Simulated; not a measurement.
# What other settings do to the phonons of Mo2C monolayer, part 2 of 2

Wanted: the effect of changed and faulty phonon settings on Mo2C monolayer.

DFT PBEsol, scalar-relativistic, plane waves, PAW; PAW set soft_1.

So far, highest frequency on the path or at a solved wavevector (cm⁻¹): step 3 (the dispersion) 702.

### Step 5. Test: Gaussian smearing 0.01 eV

The change under test: Gaussian smearing 0.01 eV. Smearing changes how the states near the Fermi level or the gap screen a displacement. Against the base run the input also has a 2×2×1 q mesh.

Contents of input.yaml:

```yaml
crystal:
  lattice:
    - [2.9598988274, 0.0, 0.0]
    - [-1.4799494137, 2.5633475772, 0.0]
    - [0.0, 0.0, 28.6]
  atoms:
    - { symbol: C, position: [0.0, 0.0, 0.3496503497] }
    - { symbol: Mo, position: [0.3333333333, 0.6666666667, 0.390416411] }
    - { symbol: Mo, position: [0.6666666667, 0.3333333333, 0.3088842884] }
  periodic: [true, true, false]
kpoints:
  mp_grid: { grid: [18, 18, 1] }
hamiltonian:
  xc: pbesol
  pseudopotentials: { kind: paw, paw: { folder: soft_1 }, xc_functional: pbe }
scf:
  occupations: { method: gaussian, width: 0.01 }
output:
  eigenvalues: true
phonons:
  method: dfpt
  qmesh: [2, 2, 1]
  temperatures: { t_max: 1000, t_step: 50 }
  qpath:
    path:
      - [0.0, 0.0, 0.0]
      - [0.5, 0.0, 0.0]
      - [0.33333333, 0.33333333, 0.0]
      - [0.0, 0.0, 0.0]
    npoints: 10
```

On the command line:

```console
> dft run input.yaml --threads 8 --pin off --max-ram 16384MiB --backend cpu --events-out ev --progress --plain --runs-dir out
```

Numbers of over 12 decimals in the logs are rounded to 6 here.

Output:

```text
[...]
Crystal: 3 atoms, lattice volume = 216.995 Å³
Basis set: ecut = 420 eV, 4163 PW (Γ), exchange–correlation on 40×40×384 points (8 copies of the dense FFT grid, shifted against one another)
Bands: 20, of which v1, the nominal top of the filled ones, is band 16 counted from 1 (15 counted from 0)
Symmetry: 12 space group operations
k-points: 37 of 324 (irreducible under 6 space group operations, time reversal used)
[...]
SCF iter   1: F=—  HF=-10044.227735 eV  |F-HF|=—  |Δ(HF+E_count)|=         —  Δρ=7.21e-2  dr2=2.21e1  ethr=3.10e-3  ⟨swp⟩=13.6  Hψ=6493  notcnv=0
[...]
SCF iter  13: F=-10039.129815 eV  HF=-10039.129815 eV  |F-HF|=7.28e-12  |Δ(HF+E_count)|=  2.87e-10  Δρ=3.48e-8  dr2=2.13e-12  ethr=1.00e-12  ⟨swp⟩=14.5  Hψ=7280  notcnv=0
SCF 1 converged in 13 iterations: F = -10039.129815 eV  dr2 = 2.13e-12
[...]
WARN: eigensolver did not converge in 2 slots of this pass, the one above among them; of largest residual over every band (k=8): 1 band(s) unlocked (lowest unlocked band 19, counted from 0; max residual 6.79e-6 eV among the unlocked bands, 6.79e-6 eV over every band); of lowest unlocked band (k=1): band 19
[...]
SCF converged after 13 iterations
Free energy (F): -10039.129815 eV
[...]
Internal energy: -10039.129717 eV  (E = F + TS)
E sigma→0 (E₀):  -10039.129766 eV
Entropy (-TS):   -0.000098 eV (-0.033 meV/atom)
Fermi energy:    -5.037188 eV
[...]
--- Band table (eV; the first three rows and the last of 37) ---
  k-point 0: bands = [... 12 lower, -7.1950, -6.4241, -6.4241, -5.7211, -5.6577, -4.8164, -4.8164, -3.7171]
  k-point 1: bands = [... 12 lower, -7.1768, -6.5938, -6.3529, -5.7783, -5.6057, -4.8602, -4.8331, -3.6456]
  k-point 2: bands = [... 12 lower, -7.1934, -6.8871, -6.1486, -6.0601, -5.4951, -4.9148, -4.7280, -3.4935]
  k-point 36: bands = [... 12 lower, -6.9150, -6.7605, -6.7605, -5.4669, -3.8116, -3.8116, -2.2094, -2.2094]
[...]
ASR residual: 5.583e-5 → 0.000e0 eV/Å²; symmetrization residual: 8.757e-6 eV/Å²
[...]
ASR residual per site (eV/Å²): 5.46e-5 5.29e-5 5.58e-5
  Γ frequencies (cm⁻¹): 0.00 0.00 0.00 181.18 181.18 247.36 652.18 652.18 667.66
--- Phonons (arbitrary-q DFPT): 2 irreducible q on the 2×2×1 mesh ---
[...]
interpolated dispersion: 31 rows × 9 modes
[...]
zero-point energy: 0.187474 eV/cell   skipped modes (ω ≤ 0): 3   left out of the sums: 5.79e-4 of the cell's modes: C_V's classical limit lies that fraction below 3 k_B per atom; for a crystal, a wire or a layer, F and S can be off by more, and a phonons.interpolated_qmesh denser along its periods is the remedy for the sampling
```

It took 80 s on 8 threads of Arm Neoverse V2, shared host; peak memory 1.4 GiB; 10 min of CPU time.

This step gave:

```yaml
sum_rule_residual_before_enforcement: 5.58e-5 eV/Å²
lowest_frequency_on_the_path: 0 cm⁻¹
highest_frequency_on_the_path_or_at_a_solved_wavevector: 702.1 cm⁻¹
mean_frequency: 336.1 cm⁻¹
highest_optical_mode_at_the_zone_centre_no_lo_to_term: 667.7 cm⁻¹
lowest_optical_zone_centre_mode: 181.2 cm⁻¹
lowest_mode_on_the_q_mesh_acoustic_modes_at_gamma_apart: 143.1 cm⁻¹
edges_of_the_widest_gap_between_branches_on_path_and_mesh: 251, 648.6 cm⁻¹
```

Frequencies (cm⁻¹) solved at each irreducible wavevector; negative means imaginary. Frequencies by wavevector, by row:

| q in reciprocal lattice units | star | mode 1 | mode 2 | mode 3 | mode 4 | mode 5 | mode 6 | mode 7 | mode 8 | mode 9 |
| --- | --- | --- | --- | --- | --- | --- | --- | --- | --- | --- |
| 0 0 0 | 1 | 0 | 0 | 0 | 181.2 | 181.2 | 247.4 | 652.2 | 652.2 | 667.7 |
| 0 -0.5 0 | 3 | 143.1 | 148.8 | 162.2 | 178 | 214 | 251 | 649.6 | 664.3 | 702.1 |

Patterns of degenerate modes are one choice out of their space. Modes at Γ, with each element's share of the kinetic energy:

| mode | frequency (cm⁻¹) | symmetry | C % | Mo % |
| --- | --- | --- | --- | --- |
| 1 | 0.0 | acoustic | 6 | 94 |
| 2 | 0.0 | acoustic | 6 | 94 |
| 3 | 0.0 | acoustic | 6 | 94 |
| 4 | 181.2 | Eg | 0 | 100 |
| 5 | 181.2 | Eg | 0 | 100 |
| 6 | 247.4 | A1g | 0 | 100 |
| 7 | 652.2 | Eu | 94 | 6 |
| 8 | 652.2 | Eu | 94 | 6 |
| 9 | 667.7 | A2u | 94 | 6 |

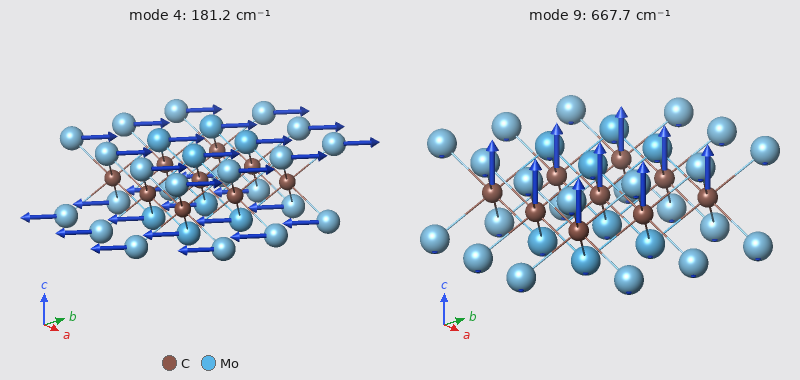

Displacement patterns of modes 4 and 9 at Γ; arrows are exaggerated. 2×2×1 cells are drawn. Some periodic images of atoms are drawn too.

With Gaussian smearing 0.01 eV the modes at Γ move by up to 24.4 cm⁻¹.

### Step 6. Test: symmetry off

The change under test: symmetry off. The result should not change, only the cost. Against the base run the input also has no q mesh.

input.yaml, the sections that differ from step 5:

```yaml
crystal:
  lattice:
    - [2.9598988274, 0.0, 0.0]
    - [-1.4799494137, 2.5633475772, 0.0]
    - [0.0, 0.0, 28.6]
  atoms:
    - { symbol: C, position: [0.0, 0.0, 0.3496503497] }
    - { symbol: Mo, position: [0.3333333333, 0.6666666667, 0.390416411] }
    - { symbol: Mo, position: [0.6666666667, 0.3333333333, 0.3088842884] }
  symmetry: { detect: false }
  periodic: [true, true, false]
scf:
  occupations: { method: methfessel_paxton, width: 0.2 }
phonons:
  method: dfpt
# kpoints, hamiltonian, output: as in step 5
```

Output:

```text
[...]
Crystal: 3 atoms, lattice volume = 216.995 Å³
Basis set: ecut = 420 eV, 4163 PW (Γ), exchange–correlation on 40×40×384 points (8 copies of the dense FFT grid, shifted against one another)
Bands: 20, of which v1, the nominal top of the filled ones, is band 16 counted from 1 (15 counted from 0)
Symmetry: 1 space group operations
k-points: 164 of 324 (time reversal used)
[...]
SCF iter   1: F=—  HF=-10044.225704 eV  |F-HF|=—  |Δ(HF+E_count)|=         —  Δρ=7.21e-2  dr2=2.20e1  ethr=3.10e-3  ⟨swp⟩=12.0  Hψ=60654  notcnv=0
[...]
SCF iter  12: F=-10039.128035 eV  HF=-10039.128035 eV  |F-HF|=1.02e-10  |Δ(HF+E_count)|=  6.66e-10  S|Δr|=    0.00e0  Δρ=5.53e-8  dr2=9.33e-12  ethr=1.00e-12  ⟨swp⟩=26.2  Hψ=41007  notcnv=0
SCF 1 converged in 12 iterations: F = -10039.128035 eV  dr2 = 9.33e-12
[...]
SCF converged after 12 iterations
[...]
Free energy (F): -10039.128035 eV
[...]
Internal energy: -10039.131505 eV  (E = F + TS)
E sigma→0 (E₀):  -10039.128902 eV
Entropy (-TS):   0.003470 eV (1.157 meV/atom)
Fermi energy:    -4.991431 eV
[...]
--- Band table (eV; the first three rows and the last of 164) ---
  k-point 0: bands = [... 12 lower, -7.1662, -6.3893, -6.3893, -5.7051, -5.6412, -4.7848, -4.7848, -3.6857, ... 4 higher]
  k-point 1: bands = [... 12 lower, -7.1479, -6.5604, -6.3183, -5.7579, -5.5887, -4.8283, -4.8046, -3.6144, ... 4 higher]
  k-point 2: bands = [... 12 lower, -7.1634, -6.8554, -6.1143, -6.0345, -5.4768, -4.8820, -4.7041, -3.4627, ... 4 higher]
  k-point 163: bands = [... 12 lower, -9.2965, -5.2435, -5.1714, -3.6590, -3.6479, -3.5568, -2.9388, -2.4929, ... 4 higher]
  ° read free of the cell's end (the report's vacuum.weakly_bound_levels)
[...]
k mesh reduced under 1 symmetry operation, with k and −k counted as one. Each operation leaves every solved perturbation unchanged. A smaller set is not used because the run's symmetry group and k mesh have no further operation
  ASR residual: 5.996e-5 → 0.000e0 eV/Å²; symmetrization residual: 6.163e-6 eV/Å²
  ASR residual per site (eV/Å²): 6.00e-5 5.36e-5 2.71e-5
  Γ frequencies (cm⁻¹): 0.00 0.00 0.00 164.98 164.98 223.00 648.05 648.05 669.66
[...]
```

Wall time 2 min (8 threads); peak memory 2.4 GiB.

Numbers from this step:

| Quantity | Value |
| --- | --- |
| sum-rule residual before enforcement | 6.00e-5 eV/Å² |
| highest optical mode at the zone centre (no LO-TO term) | 669.7 cm⁻¹ |
| lowest optical zone-centre mode | 165.0 cm⁻¹ |

Patterns of degenerate modes are one choice out of their space. The modes at Γ (shares of kinetic energy by element, %):

| mode | frequency (cm⁻¹) | symmetry | C % | Mo % |
| --- | --- | --- | --- | --- |
| 1 | 0.0 | acoustic | 6 | 94 |
| 2 | 0.0 | acoustic | 6 | 94 |
| 3 | 0.0 | acoustic | 6 | 94 |
| 4 | 165.0 | Eg | 0 | 100 |
| 5 | 165.0 | Eg | 0 | 100 |
| 6 | 223.0 | A1g | 0 | 100 |
| 7 | 648.0 | Eu | 94 | 6 |
| 8 | 648.0 | Eu | 94 | 6 |
| 9 | 669.7 | A2u | 94 | 6 |

With symmetry off the modes at Γ move by less than 0.1 cm⁻¹.

### Step 7. What came out

| Quantity | Value |
| --- | --- |
| highest optical mode at the zone centre (no LO-TO term), base | 670 cm⁻¹ |
| lowest optical zone-centre mode, base | 165 cm⁻¹ |
| highest optical mode at the zone centre (no LO-TO term), Gaussian smearing 0.01 eV | 668 cm⁻¹ |
| lowest optical zone-centre mode, Gaussian smearing 0.01 eV | 181 cm⁻¹ |
| highest optical mode at the zone centre (no LO-TO term), symmetry off | 670 cm⁻¹ |
| lowest optical zone-centre mode, symmetry off | 165 cm⁻¹ |

Of the tests that ran, the largest move (24.4 cm⁻¹) comes with Gaussian smearing 0.01 eV. With three SCF iterations the run did not converge: too few SCF iterations. With Gaussian smearing 0.01 eV the modes at Γ move by up to 24.4 cm⁻¹. With symmetry off the modes at Γ move by less than 0.1 cm⁻¹. With no gap, or one that is small against the smearing, the frequencies hang on the k mesh and the smearing, most of all near Kohn anomalies. In a sheet or slab the interpolated bending branch near Γ is rough, since the rotational sum rule isn't imposed. The PAW files were made for PBE and serve the other functionals too. The starting cell was built on a prototype and not taken from a measurement. These are harmonic frequencies at zero temperature: anharmonic shifts, linewidths and thermal expansion are left out.

[Logs are printed without paths, hosts, clocks, repeated set-up lines and the standing remarks that a program may print on its own settings, such as how far it seeks lower states.]

[Hosts, paths, dates, database ids (printed as entryN), source tags and the programs' standing remarks are cut or masked in the printed files.]
